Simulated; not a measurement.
CH$_{4}$Al$_{2}$O$_{2}$

Input file:

```
crystal:
  periodic: [false, false, false]
  atoms:
    - {symbol: O, position_ang: [1.527582, 0.050460, -1.527278]}
    - {symbol: C, position_ang: [0.698913, -0.190410, -0.447816]}
    - {symbol: Al, position_ang: [0.017767, -1.829193, 0.419036]}
    - {symbol: Al, position_ang: [-0.836379, 0.453489, 0.591838]}
    - {symbol: O, position_ang: [-1.753724, 1.880716, 0.624395]}
    - {symbol: H, position_ang: [1.490201, 0.984252, -1.750974]}
    - {symbol: H, position_ang: [1.234935, -0.051436, 0.581934]}
    - {symbol: H, position_ang: [0.174766, -3.408544, 0.256709]}
    - {symbol: H, position_ang: [-2.465559, 2.064366, 1.235055]}
basis:
  gaussian: {orbitals: def2-TZVPP}
hamiltonian: {xc: pbe0, dispersion: d4}
output: {orbitals: {seedname: orbitals}}
```

Command:

```sh
dft run in.yaml --threads 2 --pin off --events-out ev --progress --plain --max-ram 4352MiB
```

Geometry: PBE0-D4/def2-TZVP.

Computed with an electronic-structure code, RKS PBE0-D4/def2-TZVPP.

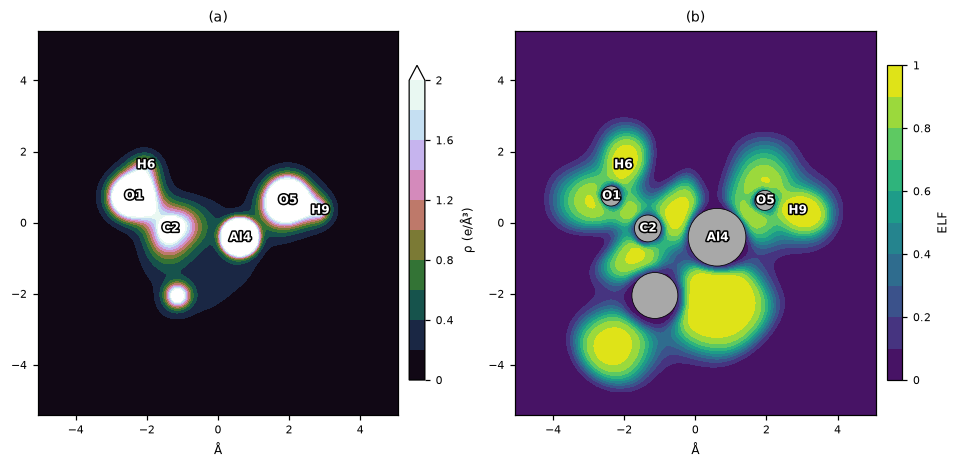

Figure 1. (a) electron density; (b) electron localisation function on the plane of atoms Al4, O5 and H9. Grey discs cover the atomic cores in the ELF map.

Q: What do the fields say about this system?

A: The plane passes through O, C, Al and H nuclei.
C–O (1.38 Å): the density is about 2.2 e/Å³ at the midpoint, with its minimum of 1.9 e/Å³ about 0.5 Å from C; the ELF peaks at about 0.85 between the atoms; a shared but strongly polarised pair.
Al–O (1.70 Å): ρ is about 0.89 e/Å³ halfway; the ELF peaks at about 0.90 in the valence shell of O, 0.6 Å from its nucleus, and is about 0.45 at the midpoint.
C–Al (1.96 Å): ρ is about 0.63 e/Å³ halfway; the ELF peaks at about 0.85 between the atoms: a polar covalent bond.
O–H (0.96 Å): ρ is about 3.8 e/Å³ halfway; the ELF climbs to about 1 towards the hydrogen, as it does in any bond to H (an ordinary covalent bond to hydrogen).
The ELF also peaks beside O1 and O5, away from the bonds: lone-pair regions.

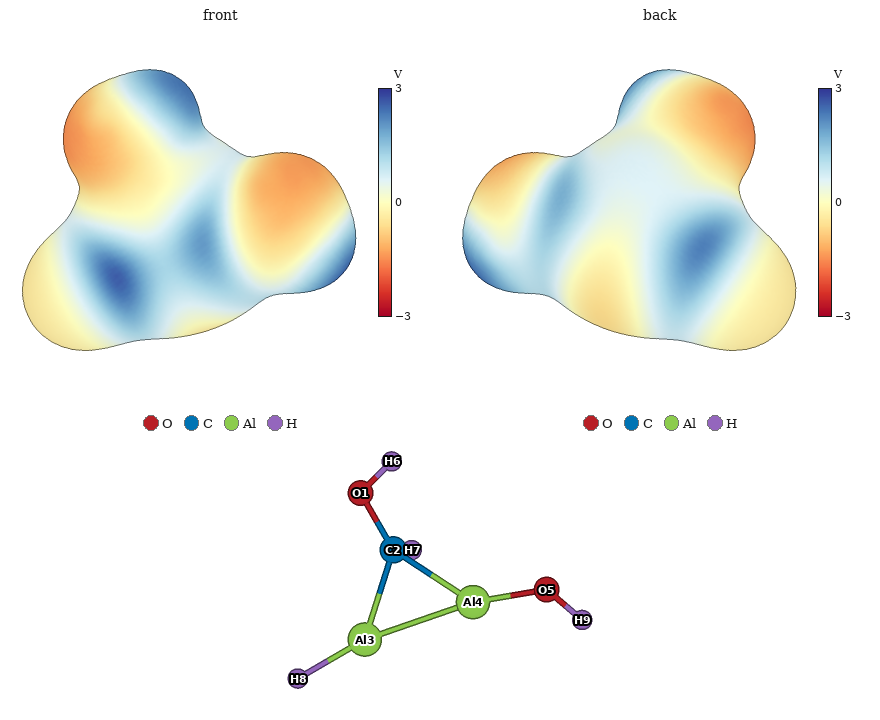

Figure 2. The molecular electrostatic potential painted on the density surface at 0.002 e/bohr³, seen from the front and from behind; the colour scale runs from red (negative) to blue (positive). The bare structure is drawn below in the same view.

Q: Where is the surface potential most negative and most positive?

A: The most negative region (about −1.5 V, or −35 kcal/mol for a unit charge) lies over O1, the most positive (about +2.5 V, or +58 kcal/mol for a unit charge) over Al3 and H9. O1 is a likely acceptor of a hydrogen bond.

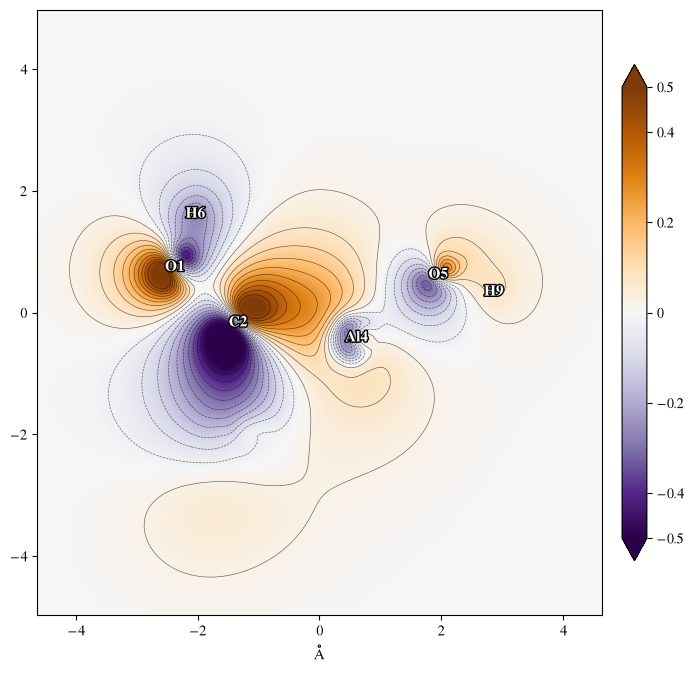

Figure 3. The HOMO−1 on the plane of atoms Al4, O5 and H9 (values in Å⁻³ᐟ²; the overall sign is arbitrary).

Q: What is the character of this orbital?

A: Its weight (Hirshfeld) is mainly on C2 (about 40 %), Al3 (about 15 %), Al4 (about 15 %) and O1 (about 10 %). Its energy is −6.88 eV.

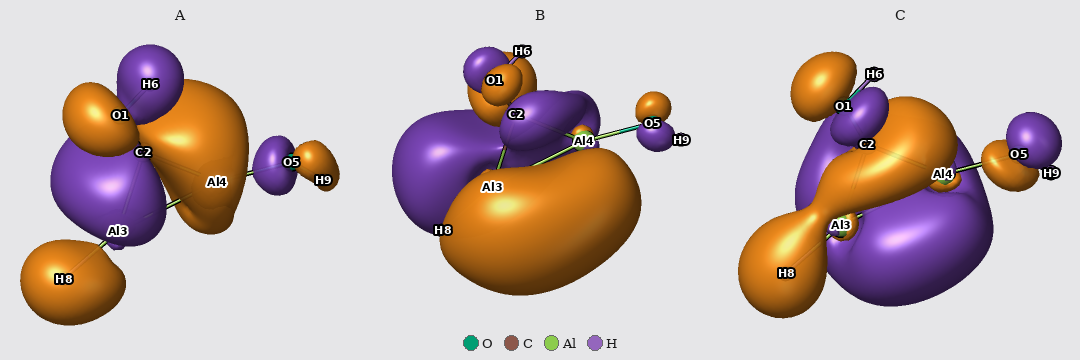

Figure 4. Three frontier orbitals at ±0.06 Å⁻³ᐟ² (orange and purple are the two phases), in no order.

Q: Which picture is the HOMO−1, the HOMO and the LUMO?

A: A is the HOMO−1 (−6.88 eV). It lies mainly on C2 (about 40 %), Al3 (about 15 %), Al4 (about 15 %) and O1 (about 10 %). C is the HOMO (−5.98 eV). Its weight (Hirshfeld) is mainly on Al3 (about 35 %), Al4 (about 35 %), C2 (about 15 %) and O1 (about 5 %). B is the LUMO (−1.51 eV). It lies mainly on Al3 (about 60 %), Al4 (about 20 %) and C2 (about 10 %).

Q: What is the HOMO–LUMO gap?

A: 4.47 eV between the orbital energies.

Timing: the PBE0-D4/def2-TZVPP single point behind this (9 atoms in its input) took 4 s (wall time) on 2 threads of Arm Neoverse V2. The host was shared, and the program was a development build.
